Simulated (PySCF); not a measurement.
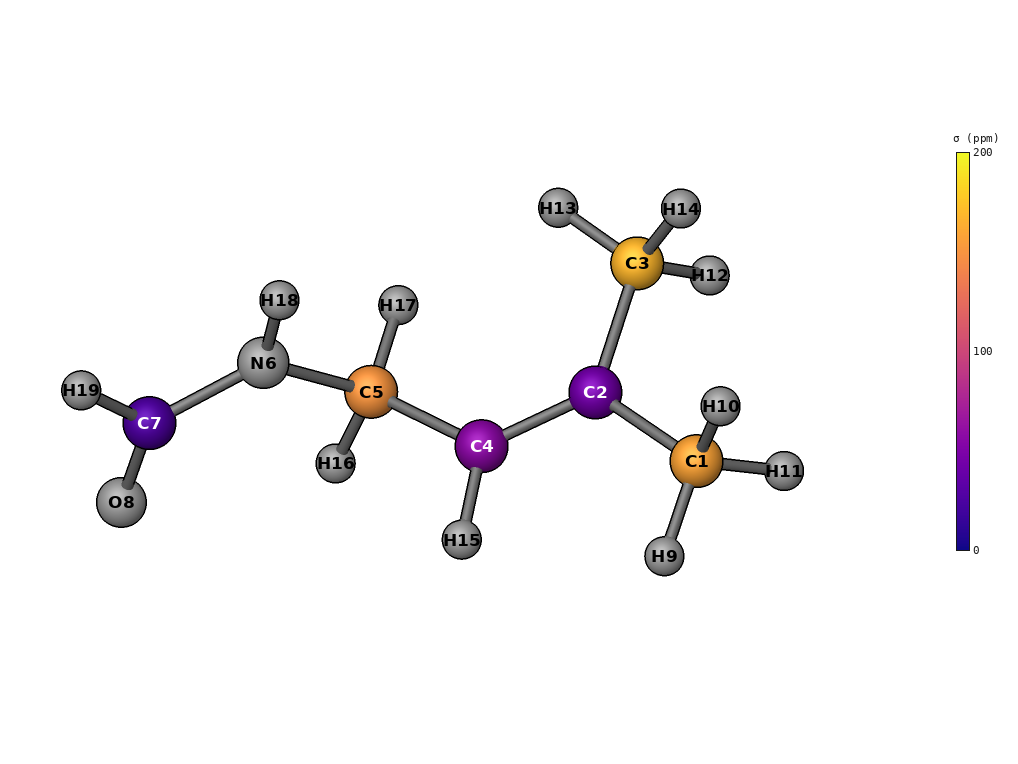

Atoms are coloured by their isotropic NMR shieldings (C only, the others grey). The computed structure is the end point of a GFN2-xTB optimisation. No frequency run is at hand to confirm it as a minimum. Level of theory: GIAO PBE0/pcSseg-1 NMR shielding, non-relativistic, gas phase (PySCF 2.14.0).

Give the isotropic NMR shieldings of the C atoms atom by atom.

```json
{"atom": "C1", "σ (ppm)": "157.8"}
{"atom": "C2", "σ (ppm)": "43.8"}
{"atom": "C3", "σ (ppm)": "168.0"}
{"atom": "C4", "σ (ppm)": "57.2"}
{"atom": "C5", "σ (ppm)": "150.6"}
{"atom": "C7", "σ (ppm)": "27.2"}
```

The PBE0/pcSseg-1 NMR shielding run behind this (19 atoms in its input) took 69 s (wall time) on one thread of Arm Neoverse N1, with a peak memory of 0.85 GiB. The host was shared, so the time is rough.
